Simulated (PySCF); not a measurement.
**H2SO2 (SMILES O=[SH2]=O): levels of theory compared**

We compute a comparison of 6 runs (B3LYP/STO-3G, PBE/STO-3G, PBE0/STO-3G, r2SCAN/STO-3G, MP2/STO-3G, FCI/STO-3G) of H2SO2. 

Program for the calculation: PySCF 2.14.0.

8 further runs of the same task are left out: 8 set aside as unsound or not needed.

## (1) The system as given

H2SO2: 5 atoms, total charge 0, spin state singlet. As SMILES, `O=[SH2]=O`. The S2–H4 distance was set to 1.679 Å, away from the relaxed value.

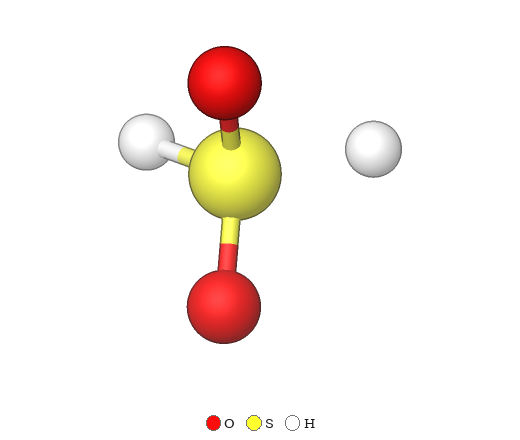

The structure, seen from a chosen angle (oxygen red, sulfur yellow, hydrogen white).

## (2) A single-point energy at B3LYP/STO-3G (run 1)

calc.py reads:

```python
from pyscf import gto, dft

mol = gto.M(
    atom='''
O   -0.871972   0.441438   1.237788
S    0.127848   0.151478   0.264628
O    1.383848  -0.410662   0.635098
H   -0.558620  -0.842170  -0.901330
H    0.376568   1.322388  -0.458832
''',
    max_memory=1860,
    verbose=3,
    basis='sto-3g',
)

myscf = dft.RKS(mol, xc='b3lyp')
myscf.conv_tol = 1e-10
myscf.grids.level = 5
myscf.kernel()
if not myscf.converged:
    myscf = myscf.newton().run(myscf.mo_coeff, myscf.mo_occ)

e_final = myscf.e_tot
print('E = %.10f Eh' % e_final)
```

The run is started by

```console
OMP_NUM_THREADS=1 python calc.py
```

Log:

```text
converged SCF energy = -542.909338388044
E = -542.9093383880 Eh
```

It took 3.9 s on 1 thread of Arm Neoverse V1, shared host; peak memory 0.21 GiB.

## (3) A single-point energy at PBE/STO-3G (run 2)

input.py reads:

```python
from pyscf import gto, dft

mol = gto.Mole()
mol.atom = '''
O   -0.871972   0.441438   1.237788
S    0.127848   0.151478   0.264628
O    1.383848  -0.410662   0.635098
H   -0.558620  -0.842170  -0.901330
H    0.376568   1.322388  -0.458832
'''
mol.max_memory = 1860
mol.verbose = 3
mol.basis = 'sto-3g'
mol.build()

myscf = dft.RKS(mol)
myscf.xc = 'pbe'
myscf.conv_tol = 1e-10
myscf.grids.level = 5
myscf.kernel()
if not myscf.converged:
    myscf = myscf.newton().run(myscf.mo_coeff, myscf.mo_occ)

e_final = myscf.e_tot
print('E(%s) = %.9f' % ('PBE', e_final))
```

The run is started by

```console
OMP_NUM_THREADS=1 python input.py
```

Log:

```text
converged SCF energy = -542.60831966131
E(PBE) = -542.608319661
```

Run time: 3.9 s. Hardware: 1 thread of Arm Neoverse V1, shared host; peak memory 0.2 GiB.

Runs 3 to 5 aren't shown in full; the table further down has their settings and results.

## (4) The energy at FCI/STO-3G (run 6)

calc.py reads:

```python
from pyscf import gto, mcscf
from pyscf import fci

mol = gto.Mole()
mol.atom = [
    ('O', (-0.871972, 0.441438, 1.237788)),
    ('S', (0.127848, 0.151478, 0.264628)),
    ('O', (1.383848, -0.410662, 0.635098)),
    ('H', (-0.558620, -0.842170, -0.901330)),
    ('H', (0.376568, 1.322388, -0.458832)),
]
mol.basis = 'sto-3g'
mol.spin = 0
mol.max_memory = 1860
mol.verbose = 3
mol.build()

calc0 = mol.RHF()
calc0.conv_tol = 1e-10
calc0.kernel()
if not calc0.converged:
    calc0 = calc0.newton().run(calc0.mo_coeff, calc0.mo_occ)

cas = mcscf.CASCI(calc0, calc0.mo_coeff.shape[-1] - 7, (mol.nelec[0] - 7, mol.nelec[1] - 7))  # full CI above the frozen core
cas.fcisolver = fci.direct_spin0.FCI(mol)  # even spin states alone
cas.kernel()
print('<S^2> = %.4f' % cas.fcisolver.spin_square(cas.ci, cas.ncas, cas.nelecas)[0])
energy = cas.e_tot
print('Final energy', energy)
```

The run is started by

```console
OMP_NUM_THREADS=1 python calc.py
```

Log:

```text
converged SCF energy = -541.534519662387
CASCI E = -541.731458117362  E(CI) = -85.5025021591671  S^2 = 0.0000000
<S^2> = 0.0000
Final energy -541.7314581173623
```

Run time: 32 s. Hardware: 1 thread of Arm Neoverse V1, shared host; peak memory 0.34 GiB.

## (5) Overview of the runs

```
run          level  integration grid  frozen core orbitals  energy (Eh)  dipole moment (D) of the reference  HOMO energy (eV)  LUMO energy (eV)  wall time
  1   B3LYP/STO-3G                 5                     –  -542.909338                                2.04             -4.01              2.33      3.9 s
  2     PBE/STO-3G                 5                     –  -542.608320                                1.80             -2.63              1.86      3.9 s
  3    PBE0/STO-3G                 5                     –  -542.650723                                2.17             -4.25              2.64      3.6 s
  4  r2SCAN/STO-3G                 5                     –  -542.875470                                1.97             -3.06              1.86      5.4 s
  5     MP2/STO-3G                 –                     7  -541.678175                                3.11             -7.83              6.21     0.81 s
  6     FCI/STO-3G                 –                     7  -541.731458                                3.11             -7.83              6.21       32 s
```

## (6) Results

| quantity | value |
| --- | --- |
| run 6: total energy | -541.73146 Eh |
| run 6: dipole moment (Hartree–Fock density) | 3.11 D |
| run 6: HOMO energy (Hartree–Fock orbitals) | -7.83 eV |
| run 6: LUMO energy (Hartree–Fock orbitals) | 6.21 eV |
| run 6: HOMO–LUMO gap (Hartree–Fock orbitals) | 14.04 eV |
| run 6: correlation energy (7 core orbitals frozen) | -196.9 mEh |

What this shows: Against full CI in this basis: MP2 +53.3 mEh. Over runs 1, 2, 3, 4 the dipole moment (its size) runs from 1.80 D (PBE/STO-3G) to 2.17 D (PBE0/STO-3G). Over runs 1, 2, 3, 4 the HOMO–LUMO gap runs from 4.49 eV (PBE/STO-3G) to 6.89 eV (PBE0/STO-3G). Totals of different functionals can't be ranked against each other. In runs 1, 2, 3, 4, 5, 6 the basis is minimal, so the values are rough. All runs together took 50 s, the longest 32 s.
